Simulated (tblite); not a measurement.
# CH5SeSi− (SMILES C[Se][SiH2-]) at GFN2-xTB

Aim: the energy difference between two shapes of CH5SeSi− at GFN2-xTB, from 2 runs. 

Program for the calculation: tblite 0.8.0.

14 further runs of the same task are left out: 3 for a known fault of the program, 6 that didn't finish, 5 set aside as unsound or not needed.

## Step 1: The system as given

CH5SeSi−: 8 atoms, total charge -1, spin state singlet. As SMILES, `C[Se][SiH2-]`. Geometry: optimised at GFN2-xTB. This is one conformer, not always the lowest.

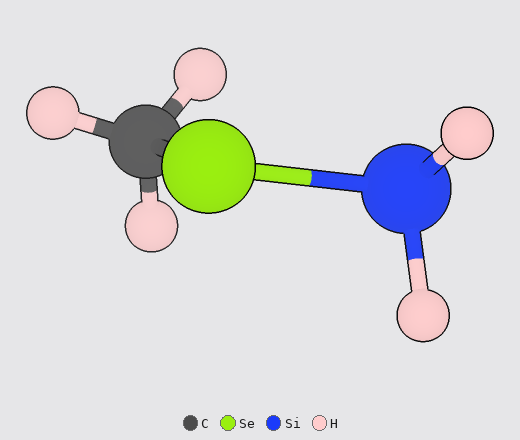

Viewed from a chosen angle; carbon dark grey, selenium green, silicon blue, hydrogen pink.

## Step 2: The harmonic vibrations at GFN2-xTB

start.xyz reads:

```xyz
8

C     -0.773524     1.153882    -0.379050
Se     0.122142     0.418669     1.192374
Si     0.971345    -1.403794    -0.093549
H     -1.598715     0.494579    -0.649090
H     -0.057156     1.195025    -1.198592
H     -1.153879     2.148309    -0.141389
H      2.252018    -1.523766     0.648419
H      0.237768    -2.482905     0.620876
```

job.py reads:

```python
import json
import numpy as np
from tblite.interface import Calculator
from tblite.interface import symbols_to_numbers
from ase.data import atomic_masses

symbols = list(map(str, np.loadtxt("start.xyz", skiprows=2, usecols=0, dtype=str, ndmin=1)))
numbers = np.array(symbols_to_numbers(symbols))
positions = np.loadtxt("start.xyz", skiprows=2, usecols=(1, 2, 3), ndmin=2) / 0.5291772

calculator = Calculator("GFN2-xTB", numbers, positions, charge=-1, uhf=0)
calculator.set("verbosity", 0)
calculator.set("accuracy", 0.01)
sp = calculator.singlepoint()
h = 0.005  # bohr
n = positions.size
H, D = np.zeros((n, n)), np.zeros((n, 3))
for a in range(n):
    g, d = [], []
    for sign in (1, -1):
        x = positions.ravel().copy()
        x[a] += sign * h
        calculator.update(x.reshape(-1, 3))
        y = calculator.singlepoint()
        g.append(y.get('gradient').ravel())
        d.append(y.get('dipole'))
    H[a], D[a] = (g[0] - g[1]) / (2 * h), (d[0] - d[1]) / (2 * h)
mass = np.repeat(atomic_masses[numbers], 3)
H = (H + H.T) / 2 / np.sqrt(np.outer(mass, mass))
# project out translations and rotations
com = positions - atomic_masses[numbers] @ positions / atomic_masses[numbers].sum()
T = [np.tile(v, len(numbers)) for v in np.eye(3)] + [np.cross(com, v).ravel() for v in np.eye(3)]
U, sv, _ = np.linalg.svd((np.array(T) * np.sqrt(mass)).T)
Q = U[:, (sv > 1e-3 * sv.max()).sum():]
w, V = np.linalg.eigh(Q.T @ H @ Q)
freq = np.sign(w) * np.sqrt(np.abs(w)) * 5140.487
inten = (((Q @ V).T / np.sqrt(mass)) @ D) ** 2
inten = inten.sum(axis=1) * 974.88
print(f"E = {sp.get('energy'):.8f} Eh, max gradient {np.abs(sp.get('gradient')).max():.2e} Eh/bohr")
print("mode   frequency/cm^-1   IR/(km/mol)")
for i, (v, s) in enumerate(zip(freq, inten), 1):
    print(f"{i:4d} {v:14.2f} {s:14.3f}")
zpe = freq[freq > 0].sum() / 2 / 219474.63
print(f"imaginary modes: {(freq < -10).sum()}, zero-point energy {zpe:.6f} Eh = {zpe * 27.211386:.4f} eV")
out = {k: np.asarray(sp.get(k)).tolist() for k in ("energy", "gradient", "charges", "dipole", "orbital-energies", "orbital-occupations")}
out.update(symbols=symbols, positions=(positions * 0.529177210903).tolist(), frequencies=freq.tolist(), intensities=inten.tolist(), zpe=zpe)
json.dump(out, open("results.json", "w"))
```

Launch:

```
$ python job.py
```

Log:

```text
E = -9.78476621 Eh, max gradient 2.31e-05 Eh/bohr
mode   frequency/cm^-1   IR/(km/mol)
   1          30.21          1.530
   2          68.36          0.111
   3         190.69         11.185
   4         269.70         29.868
   5         546.62         31.229
   6         608.07          4.588
   7         670.88        156.480
   8         876.94          4.878
   9         885.48         23.240
  10         926.48        239.293
  11        1279.48         52.647
  12        1439.72          4.655
  13        1461.68          1.239
  14        1982.01        750.945
  15        2012.11        404.343
  16        2956.62         62.432
  17        2963.98         40.494
  18        2971.48         37.804
imaginary modes: 0, zero-point energy 0.050440 Eh = 1.3725 eV
```

It took 0.84 s on 1 thread of Intel Xeon at 2.50GHz (Skylake/Cascade Lake), shared host.

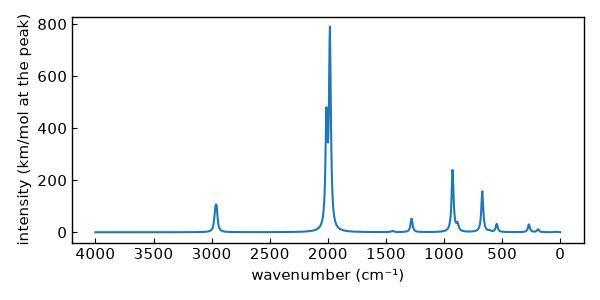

Harmonic infrared spectrum, unscaled, lines broadened by 10 cm⁻¹.

## Step 3: The distorted shape: energy and gradient at GFN2-xTB

geom.xyz reads:

```xyz
8

C     -0.989767     1.159288    -0.107681
Se    -0.041257     0.473488     1.452239
Si     0.896633    -1.305062     0.159719
H     -1.887107     0.557988    -0.260811
H     -0.140000     1.040530    -1.236500
H     -1.271337     2.197588     0.070889
H      2.043053    -1.540942     1.072939
H      0.016963    -2.391022     0.672839
```

script.py reads:

```python
# GFN2-xTB energy and gradient with ASE
import json
import numpy as np
from ase.io import read
from tblite.ase import TBLite
from ase.units import kcal, mol as mol_
from ase.units import Debye

mol = read("geom.xyz")
start = mol.get_positions()

mol.calc = TBLite(method="GFN2-xTB", charge=-1, accuracy=0.1, spin_polarization=1.0)
print(f"Energy: {mol.get_potential_energy() / (kcal / mol_):.6f} kcal/mol")
print(f"Dipole: {np.linalg.norm(mol.get_dipole_moment()) / Debye:.4f} D")
print("Charges:", np.round(mol.get_charges(), 4))
print("Forces (eV/angstrom):")
for a, F in zip(mol, mol.get_forces()):
    print(f"{a.symbol:<2} {F[0]:11.6f} {F[1]:11.6f} {F[2]:11.6f}")
json.dump(dict(energy=mol.get_potential_energy(), forces=mol.get_forces().tolist(), dipole=mol.get_dipole_moment().tolist(), charges=mol.get_charges().tolist(),
               symbols=mol.get_chemical_symbols(), start=start.tolist(), final=mol.positions.tolist()), open("results.json", "w"))
```

Launch:

```
$ python script.py
```

Log:

```text
------------------------------------------------------------
  cycle        total energy    energy error   density error
------------------------------------------------------------
      1     -9.631990443528  -9.6890777E+00   3.7908056E-01
      2     -9.740212746230  -1.0822230E-01   2.0288554E-01
      3     -9.743677463798  -3.4647176E-03   1.1186605E-01
      4     -9.752795455327  -9.1179915E-03   7.4680394E-02
      5     -9.753298405939  -5.0295061E-04   3.7419443E-02
      6     -9.754216531382  -9.1812544E-04   1.0728985E-02
      7     -9.754276243357  -5.9711975E-05   3.8147601E-03
      8     -9.754279358613  -3.1152552E-06   1.6334246E-03
      9     -9.754281432086  -2.0734736E-06   3.8990628E-04
     10     -9.754281489259  -5.7172777E-08   1.6124131E-04
     11     -9.754281517801  -2.8541667E-08   7.4152002E-05
     12     -9.754281521786  -3.9857291E-09   2.1752878E-05
     13     -9.754281521854  -6.7192474E-11   5.2186994E-06
     14     -9.754281521866  -1.2832402E-11   2.2257595E-06
     15     -9.754281521868  -1.3660184E-12   5.0303352E-07
------------------------------------------------------------

 total:                                   0.017 sec
Energy: -6120.904066 kcal/mol
Dipole: 5.9681 D
Charges: [ 0.052  -0.9488  0.2717  0.008  -0.0419  0.002  -0.1693 -0.1736]
Forces (eV/angstrom):
C     1.859402   -0.292869   -1.759339
Se   -0.153001    0.071995   -0.516436
Si   -0.034237    0.158228    0.039907
H     0.241923   -0.030733   -0.257722
H    -2.131692    0.188617    2.691815
H     0.188598   -0.024284   -0.203270
H     0.017003   -0.042326    0.008942
H     0.012004   -0.028629   -0.003897
```

Run time: 1.6 s. Hardware: 1 thread of Intel Xeon at 2.50GHz (Skylake/Cascade Lake), shared host; peak memory 0.087 GiB.

## Step 4: Outcome

Level: GFN2-xTB.

| quantity | value |
| --- | --- |
| first shape: total energy | -9.78477 Eh |
| first shape: HOMO energy | -3.71 eV |
| first shape: LUMO energy | -0.68 eV |
| first shape: HOMO–LUMO gap | 3.03 eV |
| first shape: largest force on an atom | 0.002 eV/Å |
| first shape: lowest harmonic wavenumber | 30 cm⁻¹ |
| first shape: highest harmonic wavenumber | 2971 cm⁻¹ |
| first shape: zero-point energy | 132.4 kJ/mol |
| distorted shape: total energy | -9.75428 Eh |
| distorted shape: largest force on an atom | 3.439 eV/Å |
| energy change with the atoms displaced | 0.830 eV |

In words: With the atoms displaced the energy rises by 0.83 eV (19.1 kcal/mol). All 18 modes (first shape) are real, so the shape is a minimum at this level. Mulliken charges (first shape) run from -0.96 on Se2 to +0.25 on Si3.
